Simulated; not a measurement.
## Electronic structure of C₂H₃BF (doublet) in real space

The calculation's input:

```
crystal:
  periodic: [false, false, false]
  atoms:
    - { symbol: B, position_ang: [-0.2566, -1.89065, 0.59252] }
    - { symbol: C, position_ang: [-0.52102, -0.6573, -0.00285] }
    - { symbol: C, position_ang: [0.44113, 0.50475, 0.0201] }
    - { symbol: F, position_ang: [-1.67883, -0.33705, -0.67238] }
    - { symbol: H, position_ang: [0.6738, 0.8039, -1.00133] }
    - { symbol: H, position_ang: [-0.01648, 1.3499, 0.53265] }
    - { symbol: H, position_ang: [0.4572, -2.59585, 1.19425] }
magnetization:
  spin_polarized: true
  initial_magnetization: 1
basis:
  gaussian: { orbitals: "6-31G*" }
hamiltonian:
  xc: pbe
  dispersion: d4
relax:
  f_tol: 0.02
  max_steps: 50
output:
  orbitals: {}
```

Launched as:

```sh
dft run input.yaml --threads 2 --pin off --max-ram 3072MiB --backend cpu --events-out ev --progress --plain --runs-dir out
```

The fields are those of the relaxed geometry.

All numbers below come from an electronic-structure code, UKS PBE-D4/6-31G*.

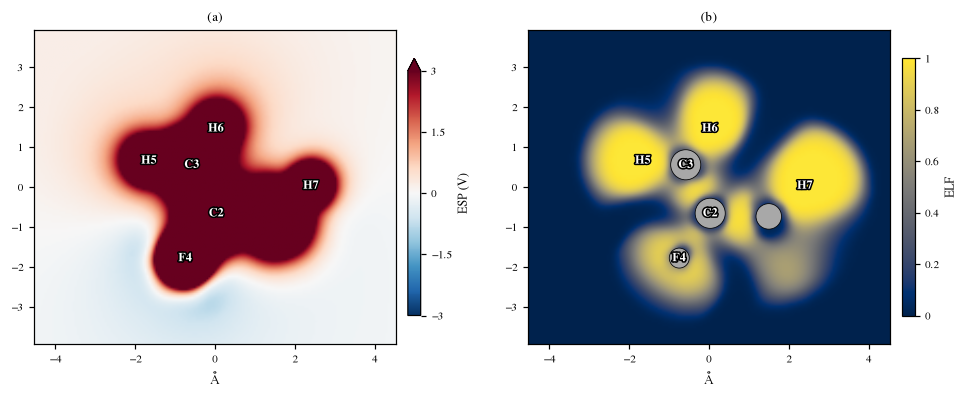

Figure 1. (a) electrostatic potential; (b) ELF on the plane of atoms C3, C2 and F4. Grey discs cover the atomic cores in the ELF map.

Q: Interpret the plot.

A: The plane passes through C, F and H nuclei. C–C (1.36 Å): the ELF peaks at about 0.95 between the atoms, as expected for localised, covalent bonding. C–F (1.36 Å): the ELF peaks at about 0.80 between the atoms, as expected for a shared but strongly polarised pair. C–H (1.09 Å): the ELF climbs to about 1 towards the hydrogen, as it does in any bond to H (an ordinary covalent bond to hydrogen). The ELF also peaks beside F4, away from the bonds: non-bonding electrons, paired or unpaired. In this plane, outside the dense part of the molecule, the potential is most negative (−0.8 V) near F4.

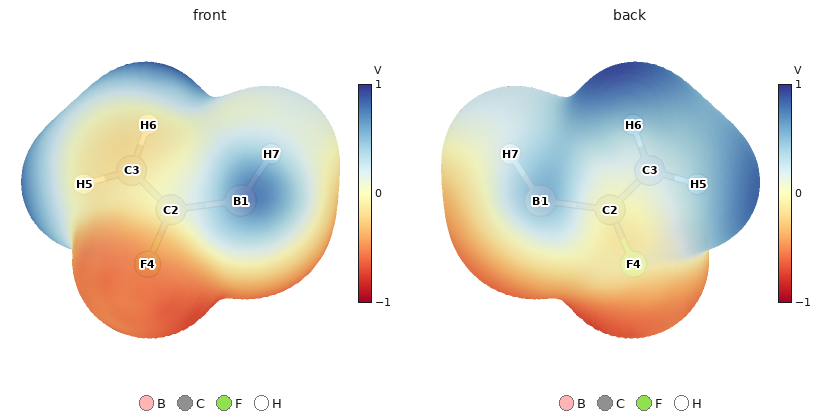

Figure 2. The molecular electrostatic potential painted on the density surface at 0.001 e/bohr³, seen from the front and from behind; the colour scale runs from red (negative) to blue (positive).

Q: Describe the electrostatic potential map.

A: The most negative region (about −0.7 V) lies over F4, the most positive (about +0.9 V) over H6.

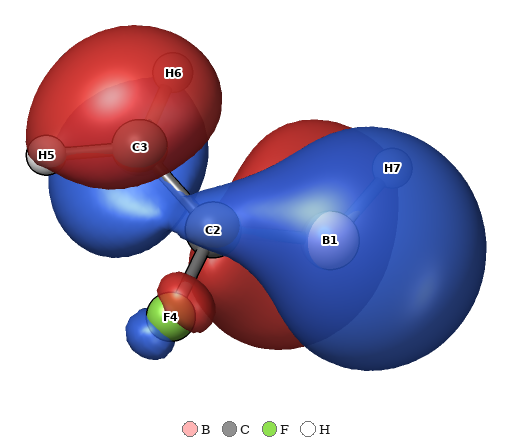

Figure 3. One frontier orbital at ±0.08 Å⁻³ᐟ² (red and blue are the two phases), seen at an oblique angle.

Q: Which orbital is it: HOMO (α) or LUMO (α)?

A: The LUMO (α), at −3.04 eV. By Hirshfeld shares it lies mainly on B1 (about 55 %), C3 (about 25 %) and C2 (about 10 %).

Run time: the PBE-D4/6-31G* relaxation behind this (7 atoms in its input) took 24 s (wall time) on 2 threads of Intel Xeon Platinum 8488C (Sapphire Rapids), with a peak memory of 0.17 GiB. The host was shared with other jobs. The program was a development build.
